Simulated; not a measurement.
Run report: Au, single-point calculation

System: Au (Fm-3m, 1 atom in the cell).
Method: DFT, PBEsol, PAW with the program's default frozen-core files, scalar-relativistic, no spin polarisation.

It belongs to a series of runs on one base structure; here: PAW files.

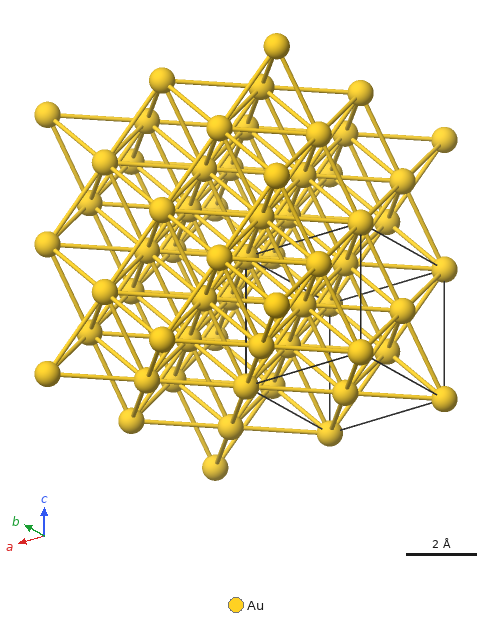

*The input geometry (ball-and-stick view of the cell 4 times as large as that of the calculation, set on its symmetry axes, repeated 2 × 2 × 2, seen at an oblique angle).*

**Input**
```yaml
crystal:
  lattice:
    - [0.0, 2.040988624, 2.040988624]
    - [2.040988624, 0.0, 2.040988624]
    - [2.040988624, 2.040988624, 0.0]
  atoms:
    - { symbol: Au, position: [0.0, 0.0, 0.0] }
kpoints:
  mp_grid: { grid: [21, 21, 21] }
scf:
  occupations: { method: fermi_dirac, width: 0.05 }
hamiltonian:
  xc: pbesol
  pseudopotentials: { kind: paw }
output:
  forces: true
  stress: true
  eigenvalues: true
```

Run on 1 thread of Intel Xeon @ 2.90GHz (Ice Lake), 128 GiB of memory available, shared host.

Command:
```bash
dft run input.yaml --threads 1 --pin off --max-ram 3072MiB --backend cpu --events-out ev --progress --plain --runs-dir out
```

**Output**
```
Engine: dft, x86_64-unknown-linux-gnu
Pseudopotentials: kind: paw
Pseudopotential: Au, paw, valence charge 19, recommended cutoff 420 eV (normal), Au.paw
Functional definition: PBEsol
  exchange = pbesol_x
  correlation = pbesol_c
Crystal: 1 atoms, lattice volume = 17.004 Å³
Basis set: ecut = 420 eV, 331 PW (Γ), exchange–correlation on 40×40×40 points (8 copies of the dense FFT grid, shifted against one another)
Bands: 14, of which v1, the nominal top of the filled ones, is band 10 counted from 1 (9 counted from 0)
Symmetry: 48 space group operations
Space group: Fm-3m (ITA 225), of the structure as read, at distance tolerance 2.6e-5 Å
k-points: 286 of 9261
Non-local potential: Au, projectors of the file, l = 0: 3, l = 1: 2, l = 2: 2, l = 3: 1
PAW form: soft (Blöchl's): semilocal exchange-correlation on the pseudo side does not see the compensation charge
PAW frozen core: Au, regenerated for the run's functional, and the local potential with it (the file was generated under x = pbe(κ = 0.804, μ = 0.2195149727645171), c = pbe(β = 0.06672455060314922))
PAW one-centre angular grid: Au, 590 points (default); XC on 64 Gauss nodes
Initial density: superposition of atomic densities (neutral atoms: chi_scale 0, normalization atom), corrected by the library's trained network
Initial wavefunctions: pseudopotential atomic-orbital guess
Functional: x = pbesol(κ = 0.804, μ = 0.12345679012345678), c = pbesol(β = 0.046)
SCF iter   1: F=—  HF=-13007.101599 eV  |F-HF|=—  |Δ(HF+E_count)|=         —  Δρ=6.52e-3  dr2=6.76e-3  ethr=1.77e-3  ⟨swp⟩=4.7  Hψ=20471  notcnv=0
preconditioner: auto → none  [metal: Δε(μ)=0.107 eV  Ē_g=15.966 eV  σ=0.050 eV  W_gap=0.42  n_scr=8 (ndim 8)  ℏωp=29.9 eV  f_vac=0.000  D(μ)=0.32/eV (n_scr^D=0)  sad-step TF]
SCF iter   2: F=—  HF=-13007.100004 eV  |F-HF|=—  |Δ(HF+E_count)|=   1.59e-3  Δρ=2.86e-3  dr2=1.21e-3  ethr=3.56e-5  ⟨swp⟩=1.3  Hψ=6387  notcnv=0
SCF iter   3: F=—  HF=-13007.099662 eV  |F-HF|=—  |Δ(HF+E_count)|=   3.42e-4  Δρ=4.23e-4  dr2=1.18e-5  ethr=6.39e-6  ⟨swp⟩=2.0  Hψ=5310  notcnv=0
SCF iter   4: F=—  HF=-13007.099669 eV  |F-HF|=—  |Δ(HF+E_count)|=   6.89e-6  Δρ=4.47e-5  dr2=1.46e-7  ethr=6.21e-8  ⟨swp⟩=2.5  Hψ=6204  notcnv=0
iter 5 did not close the SCF: its close was put off for the readings that it lacked (scf_convergence_deferred on its scf_iter line)
SCF iter   5: F=-13007.099669 eV  HF=-13007.099669 eV  |F-HF|=3.04e-10  |Δ(HF+E_count)|=   1.39e-7  Δρ=3.18e-6  dr2=9.37e-10  ethr=7.68e-10  ⟨swp⟩=2.6  Hψ=6652  notcnv=0
SCF iter   6: F=-13007.099669 eV  HF=-13007.099669 eV  |F-HF|=3.46e-11  |Δ(HF+E_count)|=  9.82e-11  Δρ=5.43e-7  dr2=4.20e-11  ethr=4.93e-12  ⟨swp⟩=2.4  Hψ=12230  notcnv=0
SCF 1 converged in 6 iterations: F = -13007.099669 eV  dr2 = 4.20e-11
  greatest PAW one-centre occupation: 1.001 electrons in one spin orbital (limit 2), on the Au atom at site 0 (counted from 0), in its partial waves of l = 0
```

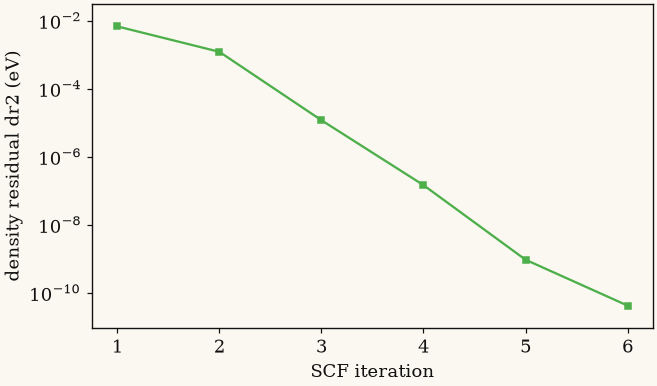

*Convergence of the self-consistent field: density residual dr2 against the SCF iteration.*

The residual falls at every step.

```
SCF converged after 6 iterations
Free energy (F): -13007.099669 eV
Harris-Foulkes:  -13007.099669 eV  (|F-HF|=3.46e-11)
Internal energy: -13007.096937 eV  (E = F + TS)
E sigma→0 (E₀):  -13007.098303 eV
Entropy (-TS):   -0.002732 eV (-2.732 meV/atom)
Fermi energy:    20.553532 eV
--- Per-component energies (eV) ---
  E_band       = -209.420687
  E_kinetic    = 604.640725
  E_local      = -1702.544143  (includes V_loc(G=0)·N_el)
  E_nonlocal   = 77.617804
  E_hartree    = 724.530056
  E_xc         = -226.620009
  E_vxc        = -274.659705  (∫ρ·V_xc dr)
  E_paw        = -9565.692124  (= ΣΔE_a)
  E_vpaw       = -363.537262  (= ΣTr[D̂ρ^β])
  E_aug_tail   = 0.001435  (compensation charges beyond the density's cutoff)
  E_ewald      = -2919.340160
  E_core_change = 0.309479  (= ΣΔE_core)
  E_smearing   = -0.002732  (= −TS)
  E_closure    = -0.000000  (closes the sum)
  Σ components = -13007.099669   (vs F -13007.099669, Δ=0.00e0)
--- Forces (eV/Å), atoms counted from 1 ---
  atom   1  Au    -0.00000000    -0.00000000     0.00000000
  max |Σ_I F_I| component: 8.22e-32 eV/Å
--- Stress (GPa, compression-positive) ---
       -0.006645       0.000000      -0.000000
        0.000000      -0.006645       0.000000
       -0.000000      -0.000000      -0.006645
  P = ⅓ Tr σ = -0.0066 GPa (-0.066 kbar)
--- Band table (eV; the first three rows and the last of 286) ---
  k-point 0: bands = ["-84.9920", "-36.2896", "-36.2896", "-36.2896", "10.5539", "15.8149", "15.8149", "15.8149", "17.3559", "17.3559", "34.9231", "38.9325", "38.9325", "38.9325"]
  k-point 1: bands = ["-84.9917", "-36.2945", "-36.2903", "-36.2903", "10.6338", "15.7879", "15.8430", "15.8430", "17.3428", "17.3428", "35.0193", "38.3964", "39.0282", "39.0282"]
  k-point 2: bands = ["-84.9909", "-36.3090", "-36.2925", "-36.2925", "10.8688", "15.7159", "15.9194", "15.9194", "17.3123", "17.3123", "35.2662", "37.2054", "39.3041", "39.3041"]
  k-point 285: bands = ["-84.9761", "-36.4433", "-36.4327", "-36.3750", "14.5248", "15.1884", "15.4636", "17.2141", "18.8669", "24.9524", "26.6510", "27.1196", "30.0649", "42.7270"]
```

**Key numbers**

```tsv
quantity	value
outcome	converged
space group (tolerance 0.01 Å)	Fm-3m (225)
electrons treated	19
free energy	−13007.0997 eV
Fermi energy	20.554 eV
pressure	−0.01 GPa
largest force (length of the vector)	under 0.001 eV/Å
wall time	3.3 s
peak memory	0.4 GiB
```

**Remarks**

Spin–orbit coupling is left out, which matters for Au.
